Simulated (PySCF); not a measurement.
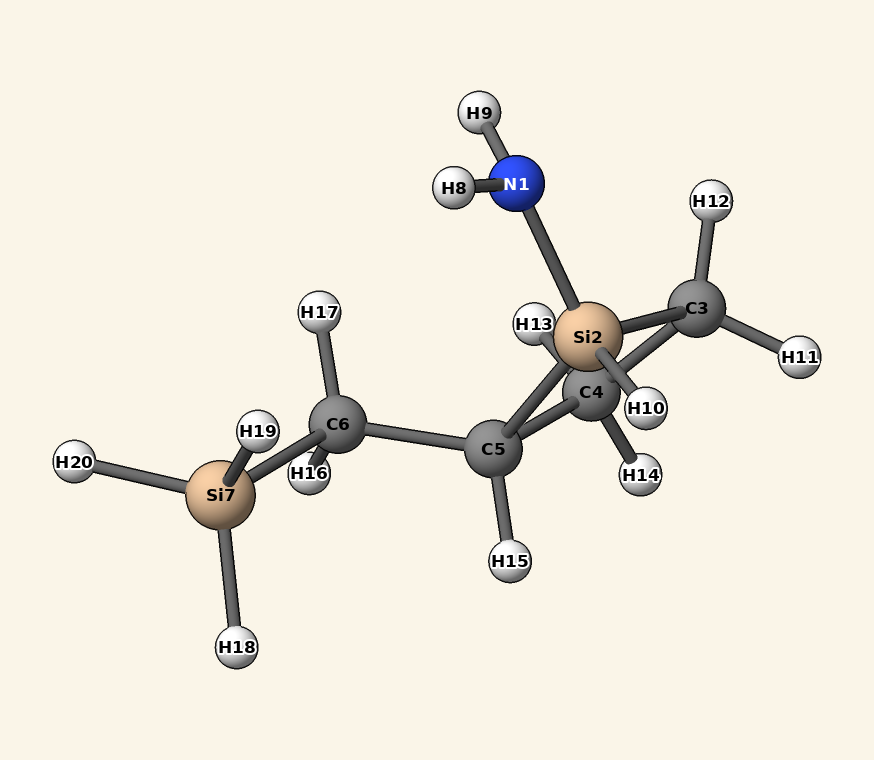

The questions are on isotropic NMR shieldings of the H atoms. The computed structure is the end point of a GFN2-xTB optimisation. No frequency run is at hand to confirm it as a minimum. Method: GIAO PBE0/pcSseg-1 NMR shielding, non-relativistic, gas phase (PySCF 2.14.0).

List the isotropic NMR shieldings of the H atoms.

```csv
atom,σ (ppm)
H8,31.14
H9,30.99
H10,26.47
H11,30.08
H12,30.39
H13,30.26
H14,29.16
H15,29.96
H16,30.70
H17,30.84
H18,28.08
H19,28.11
H20,27.85
```

The geometry is semi-empirical. Around Si such bond lengths and angles can be off by a tenth of an ångström or more and by several degrees, and values that hang on the shape move with them.

Timing: a run of the PBE0/pcSseg-1 NMR shielding calculation behind this took 53 s of wall time on one thread of Intel Xeon Platinum 8259CL. Shared host.
